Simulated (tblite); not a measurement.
Molecular dynamics, with input and output: AlF4 (charge −1)

AlF4 (fluoroaluminate), charge −1, computed with GFN2-xTB Langevin dynamics, gas phase (tblite 0.8.0).

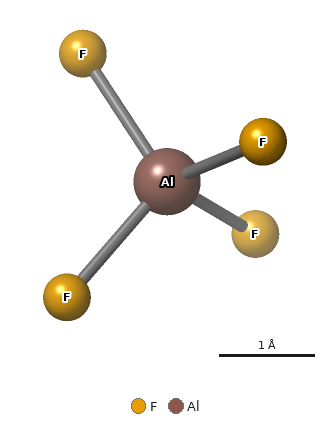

*The input geometry (ball-and-stick view, seen at a tilt). Sticks mark near contacts.*

## Input
```
{"job": {"kind": "md", "xc": "GFN2-xTB", "basis": "xTB", "temperature": 600, "steps": 2000, "every": 50}, "charge": -1, "multiplicity": 1}
F      1.321441     0.851552     0.603572
Al     0.001713     0.000579    -0.003464
F      0.519872    -1.051344    -1.211520
F     -1.117898     1.082474    -0.644271
F     -0.716506    -0.880408     1.238497
```

The first line tells a small driver script what to run in tblite; the rest is the geometry in Å.

Run as:
```bash
OMP_NUM_THREADS=1 python <driver script> task.json out
```

## The program's output
```
t/fs     T/K      E/eV
    0.0   232.8   -560.59736
   25.0   525.6   -560.52667
   50.0   269.6   -560.24783
   75.0   749.9   -560.41264
  100.0   569.9   -560.21255
  125.0   432.4   -560.23848
  150.0   793.4   -560.51871
  175.0   456.4   -560.16011
  200.0   640.0   -560.23103
  225.0   838.9   -560.31061
  250.0   478.0   -560.21790
  275.0   378.4   -560.34286
  300.0   260.0   -560.20058
  325.0   428.3   -560.35371
  350.0   423.0   -560.28374
  375.0   554.7   -560.22475
  400.0   619.5   -560.26847
  425.0   498.8   -560.08017
  450.0   719.5   -560.34063
  475.0   630.1   -560.34210
  500.0   663.3   -560.27671
  525.0   967.9   -560.26641
  550.0   696.9   -560.20988
  575.0  1248.6   -560.36002
  600.0  1296.1   -560.43910
  625.0   635.9   -560.06445
  650.0   864.3   -560.18493
  675.0   865.9   -560.39377
  700.0   691.0   -560.45418
  725.0   622.9   -560.46035
  750.0   277.7   -560.30200
  775.0   274.5   -560.41428
  800.0   190.8   -560.49419
  825.0   327.5   -560.41619
  850.0   427.7   -560.43474
  875.0   563.3   -560.31383
  900.0   590.0   -560.18872
  925.0   586.8   -560.11696
  950.0   739.8   -560.22278
  975.0  1292.0   -560.36819
 1000.0   607.9   -560.23610
```

## Trajectory as extended XYZ (Å, eV, eV/Å), 18 of the 41 frames kept, from step=0 to step=40
```
5
Properties=species:S:1:pos:R:3:forces:R:3 step=0 time_fs=0.0 energy=-560.59736 temperature=232.8
F     1.3214    0.8516    0.6036    0.0004   0.0009  -0.0002
Al    0.0017    0.0006   -0.0035   -0.0010   0.0003  -0.0003
F     0.5199   -1.0513   -1.2115   -0.0001  -0.0004   0.0002
F    -1.1179    1.0825   -0.6443    0.0010  -0.0004   0.0007
F    -0.7165   -0.8804    1.2385   -0.0004  -0.0004  -0.0004
5
Properties=species:S:1:pos:R:3:forces:R:3 step=2 time_fs=50.0 energy=-560.24783 temperature=269.6
F     1.1609    0.9259    0.6619   -0.4606  -1.1975  -0.5067
Al   -0.0256   -0.1504   -0.1198   -0.1471   1.5606   1.2164
F     0.6348   -1.0670   -1.3875   -0.2064   0.0386   0.5225
F    -1.0628    1.0885   -0.6309   -0.0503  -0.2928  -0.4209
F    -1.0349   -0.8594    1.1206    0.8643  -0.1090  -0.8114
5
Properties=species:S:1:pos:R:3:forces:R:3 step=5 time_fs=125.0 energy=-560.23848 temperature=432.4
F     0.9143    0.5589    1.1075   -0.0168   0.4201  -0.0242
Al   -0.2284    0.0513   -0.0033   -0.2310  -1.1959  -1.7859
F     0.3447   -0.9043   -1.3421    0.1808   0.5013   0.5116
F    -1.0818    1.2006   -1.0059    0.3454  -0.2963   1.1168
F    -1.0132   -1.2295    0.7977   -0.2784   0.5708   0.1816
5
Properties=species:S:1:pos:R:3:forces:R:3 step=7 time_fs=175.0 energy=-560.16011 temperature=456.4
F     0.6701    0.6302    1.0214   -0.3371  -0.6667  -0.5522
Al   -0.3312   -0.1524   -0.1660    0.3294   1.6126   0.0257
F     0.7964   -0.8198   -1.3985   -1.2824   0.4490   1.0594
F    -1.2913    1.3219   -0.6459    0.7583  -1.5601   0.0462
F    -1.4352   -1.1978    0.6242    0.5317   0.1652  -0.5791
5
Properties=species:S:1:pos:R:3:forces:R:3 step=9 time_fs=225.0 energy=-560.31061 temperature=838.9
F     0.6073    0.6586    1.0817   -0.4297  -0.0646  -0.3638
Al   -0.3243    0.0351   -0.2077   -0.5746  -0.1006  -0.3695
F     0.8897   -0.7592   -1.1661   -0.6160   0.6649   0.2318
F    -1.5183    1.2273   -0.8059    1.2937  -0.6800   0.3176
F    -1.4494   -1.2129    0.0798    0.3266   0.1803   0.1839
5
Properties=species:S:1:pos:R:3:forces:R:3 step=12 time_fs=300.0 energy=-560.20058 temperature=260.0
F     0.2909    0.7935    1.2320   -0.5856  -1.0259  -1.4921
Al   -0.3847   -0.0640   -0.2473    0.4312   2.3522  -0.2343
F     0.8796   -0.3524   -1.4481   -0.9395   0.0625   1.0348
F    -1.5224    1.1324   -0.9968    1.0245  -1.1234   0.6447
F    -1.2825   -1.3905    0.1967    0.0694  -0.2655   0.0469
5
Properties=species:S:1:pos:R:3:forces:R:3 step=14 time_fs=350.0 energy=-560.28374 temperature=423.0
F    -0.0434    0.6194    1.2747    0.1813  -0.1384  -0.8022
Al   -0.3850   -0.1157   -0.2622    0.0169   1.9619  -0.6037
F     0.7555   -0.2561   -1.5659   -0.3137  -0.1768   0.9067
F    -1.4378    1.0304   -1.1028    0.4179  -0.8702   0.6620
F    -0.9288   -1.5475    0.3490   -0.3025  -0.7765  -0.1627
5
Properties=species:S:1:pos:R:3:forces:R:3 step=16 time_fs=400.0 energy=-560.26847 temperature=619.5
F    -0.1131    0.5824    1.1224    0.1608   0.0366   0.3911
Al   -0.5155   -0.1966   -0.3014    0.1869   4.0035  -0.5500
F     0.7432   -0.3146   -1.3636    0.6977   0.1480  -0.6237
F    -1.6672    0.9219   -0.9341    0.1776  -0.6659   0.0783
F    -0.8322   -1.7026   -0.0427   -1.2229  -3.5222   0.7044
5
Properties=species:S:1:pos:R:3:forces:R:3 step=19 time_fs=475.0 energy=-560.34210 temperature=630.1
F     0.1190    0.6420    0.7622    0.3051   0.2882   0.8517
Al   -0.5276   -0.1909   -0.4951   -2.1540  -1.0581  -0.7426
F     0.7538   -0.4468   -1.5203    0.3034   0.0524  -0.4070
F    -1.9630    0.6732   -0.9537    0.8166  -0.0867   0.0338
F    -1.3244   -1.7615   -0.3962    0.7289   0.8042   0.2640
5
Properties=species:S:1:pos:R:3:forces:R:3 step=21 time_fs=525.0 energy=-560.26641 temperature=967.9
F     0.3712    0.3425    0.5112    1.4711   1.4840   2.1581
Al   -0.5171   -0.2707   -0.6464   -2.0356  -0.5902  -0.4516
F     0.5163   -0.6222   -1.8117    1.5340  -0.6296  -1.8768
F    -1.7510    0.5796   -1.3458   -0.5037   0.6758  -0.2005
F    -1.2656   -1.5648    0.0411   -0.4658  -0.9400   0.3708
5
Properties=species:S:1:pos:R:3:forces:R:3 step=24 time_fs=600.0 energy=-560.43910 temperature=1296.1
F     0.4371    0.4310   -0.0264    0.4582   0.2077  -0.0960
Al   -0.4628   -0.5754   -1.0211    0.6507  -0.7582   0.7416
F     0.2400   -1.4556   -2.2713    0.1169   0.2925  -0.2149
F    -1.6485    0.4356   -1.5232   -0.8633   0.4451  -0.5364
F    -0.8454   -1.8190    0.0405   -0.3625  -0.1871   0.1057
5
Properties=species:S:1:pos:R:3:forces:R:3 step=26 time_fs=650.0 energy=-560.18493 temperature=864.3
F     0.7812    0.3338   -0.5863    0.5388   0.5929   0.3022
Al   -0.3544   -0.7028   -1.1823    1.6371  -1.3252  -0.0574
F     0.1764   -1.7722   -2.3401    0.4862   0.0279  -1.2523
F    -1.5553    0.1793   -1.7449   -1.9378   1.3230  -0.6743
F    -0.5794   -1.9583   -0.1628   -0.7243  -0.6187   1.6818
5
Properties=species:S:1:pos:R:3:forces:R:3 step=28 time_fs=700.0 energy=-560.45418 temperature=691.0
F     0.9319    0.2368   -1.1071    0.3481   0.0115   0.1725
Al   -0.2333   -0.9291   -1.3682   -0.1260  -0.7683  -0.3907
F     0.2506   -1.9653   -2.7148   -0.3387   0.5716   1.0756
F    -1.5500   -0.0089   -1.9006   -0.0644  -0.3029   0.1429
F    -0.5471   -1.8228    0.1023    0.1810   0.4880  -1.0004
5
Properties=species:S:1:pos:R:3:forces:R:3 step=31 time_fs=775.0 energy=-560.41428 temperature=274.5
F     1.0369   -0.0974   -1.4259    0.2299   0.3953  -0.2200
Al   -0.3453   -1.0394   -1.4612    0.4199   0.9828   0.3694
F    -0.2154   -2.1741   -2.6010    0.3198  -1.4740  -1.1557
F    -1.7429   -0.3032   -1.9455   -0.6644   0.5983   0.0333
F    -0.3542   -1.5593    0.0947   -0.3052  -0.5024   0.9730
5
Properties=species:S:1:pos:R:3:forces:R:3 step=33 time_fs=825.0 energy=-560.41619 temperature=327.5
F     1.0695   -0.0310   -1.5173   -1.2718  -0.8039   0.1694
Al   -0.4291   -1.0297   -1.3482    1.9508   0.4439  -1.5132
F    -0.2993   -2.2681   -2.5519   -0.0937   0.4250   0.7099
F    -1.7535   -0.1300   -1.7705   -0.4507   0.2625   0.0214
F    -0.4461   -1.5337    0.2180   -0.1347  -0.3276   0.6125
5
Properties=species:S:1:pos:R:3:forces:R:3 step=35 time_fs=875.0 energy=-560.31383 temperature=563.3
F     1.1144   -0.0940   -1.6450   -1.4134  -0.5861   0.5178
Al   -0.4716   -0.8795   -1.2605    1.1899   0.4256  -2.0480
F    -0.4537   -2.2317   -2.4140   -0.2812   1.0234   0.8414
F    -1.6816    0.3431   -1.5217    0.6151  -0.8324   0.2200
F    -0.5338   -1.5653    0.2427   -0.1105  -0.0305   0.4688
5
Properties=species:S:1:pos:R:3:forces:R:3 step=38 time_fs=950.0 energy=-560.22278 temperature=739.8
F     1.1606    0.1821   -1.3780   -0.1148  -0.9682   0.0102
Al   -0.2644   -0.7609   -1.1534   -0.6213   1.1252   1.8101
F    -0.7252   -1.8898   -2.2629    0.1937  -0.3884  -0.6173
F    -1.2774    0.5907   -1.0141   -0.2372  -0.0623  -0.2653
F    -0.6932   -1.5509    0.3758    0.7796   0.2936  -0.9376
5
Properties=species:S:1:pos:R:3:forces:R:3 step=40 time_fs=1000.0 energy=-560.23610 temperature=607.9
F     1.2595   -0.3410   -1.0905   -0.8511   0.1006   0.3690
Al   -0.4261   -0.7324   -0.8817    0.6229   0.1070   1.1073
F    -0.6198   -1.4179   -2.4120   -0.4760  -0.0988   0.2434
F    -1.5799    0.5783   -0.5967    0.8932  -1.0330  -0.2356
F    -0.4478   -1.7734    0.6092   -0.1890   0.9242  -1.4842
```

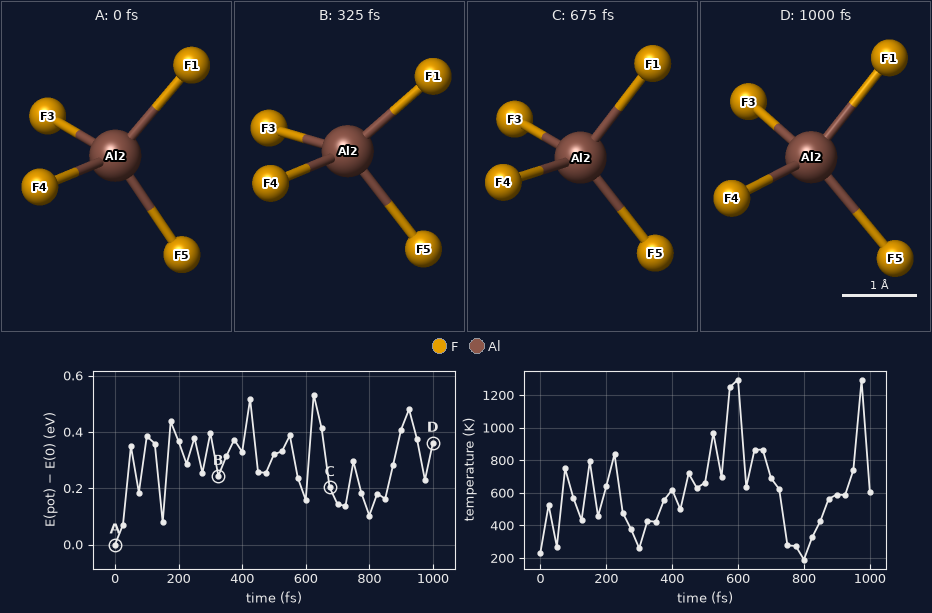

*Frames of the molecular dynamics (ball-and-stick, seen at a tilt) above the curves, on which the letters mark them.*

The trajectory kept here has 41 frames over 1000 fs. The temperature starts at 233 K, ranges from 191 to 1296 K and averages 687 K over the second half. The potential energy ends 0.361 eV above its first value. After an unweighted best fit of the last frame on the first, the root-mean-square displacement is 0.18 Å.

## Key numbers

| quantity | value |
| --- | --- |
| outcome | finished |
| mean temperature over the second half | 687 K |
| trajectory | 41 frames kept, 1000 fs |
| hardware | 1 CPU thread, shared host |
| wall time | 4.8 s |
| peak memory | 0.18 GiB |

Hardware: one thread of Arm Neoverse V1. The machine was shared with other jobs.
